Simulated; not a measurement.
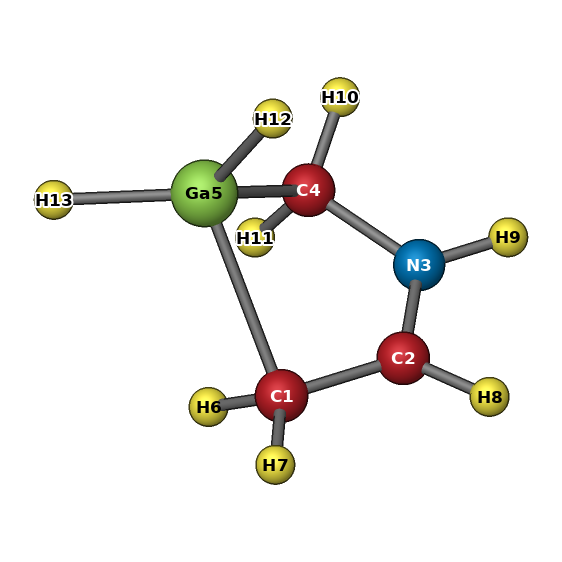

The questions are on Mulliken charges. Computed geometry: PBE0-D4/def2-TZVP optimisation. No frequency run is at hand to confirm it as a minimum. Properties computed with RKS ωB97M-V/def2-TZVPP.

> Which atom carries the highest charge (most positive or least negative)?

H6 (0.17 e).

> And the lowest?

C1 (−0.48 e).

List the Mulliken charges.

| atom | value (e) |
| --- | --- |
| C1 | −0.48 |
| C2 | 0.12 |
| N3 | −0.08 |
| C4 | −0.38 |
| Ga5 | 0.16 |
| H6 | 0.17 |
| H7 | 0.12 |
| H8 | 0.13 |
| H9 | 0.13 |
| H10 | 0.12 |
| H11 | 0.13 |
| H12 | −0.07 |
| H13 | −0.06 |

Mulliken values depend strongly on the basis set and can even reverse the polarity of a bond.

Timing: the wB97M-V/def2-TZVPP single point behind this (13 atoms in its input) took 3.9 s of wall time on one NVIDIA H100 GPU, with 2 threads of AMD EPYC 7R13. The host and GPU were shared with other jobs. The program was a development build.
